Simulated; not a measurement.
```
atom    x (Å)    y (Å)    z (Å)
   C  -1.0863   0.2030  -1.7329
   F  -0.2172  -0.3111   1.5678
  Li  -0.5512   1.2913   1.0947
   S  -1.1538   1.7782  -1.1194
   S  -0.7106  -1.2862  -1.0243
   H  -1.3319   0.1227  -2.7938
   H  -0.3912  -0.7934   0.5753
```

Geometry: B3LYP/6-31G*.

Computed with isolated molecule in a Gaussian basis; Kohn-Sham density functional theory, functional PBE0.

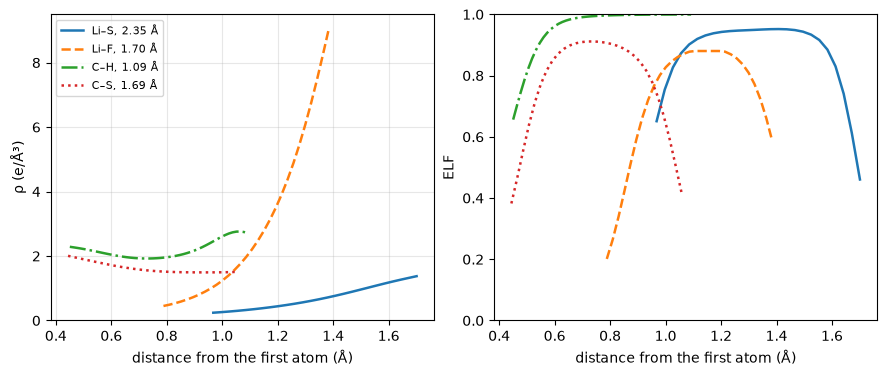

CH₂FLiS₂. Electron density and ELF along straight lines between neighbouring atoms. The curves leave out the atomic cores.

**What can be read from the curves?**

Li–S (2.35 Å): the density is about 0.41 e/Å³ at the midpoint; the ELF peaks at about 0.95 in the valence shell of S, 0.9 Å from its nucleus, and falls to about 0.05 next to Li: an ionic contact with no shared pair.
Li–F (1.70 Å): ρ is about 0.59 e/Å³ halfway; the ELF peaks at about 0.90 in the valence shell of F, 0.6 Å from its nucleus, and falls to about 0.10 next to Li: a largely ionic contact.
C–H (1.09 Å): ρ is about 2.1 e/Å³ halfway; the ELF climbs to about 1 towards the hydrogen, as it does in any bond to H; a covalent bond by its length.
C–S (1.69 Å): the density is about 1.5 e/Å³ at the midpoint; the ELF peaks at about 0.90 between the atoms, as expected for localised, covalent bonding.

The run behind this (7 atoms in its input) took 7.2 s of wall time on 2 threads of Arm Neoverse V1. The command was `dft run input.yaml --threads 2 --pin off --max-ram 4350MiB --events-out events.jsonl --progress --plain --runs-dir runs`. The host was shared, and the program was a development build.
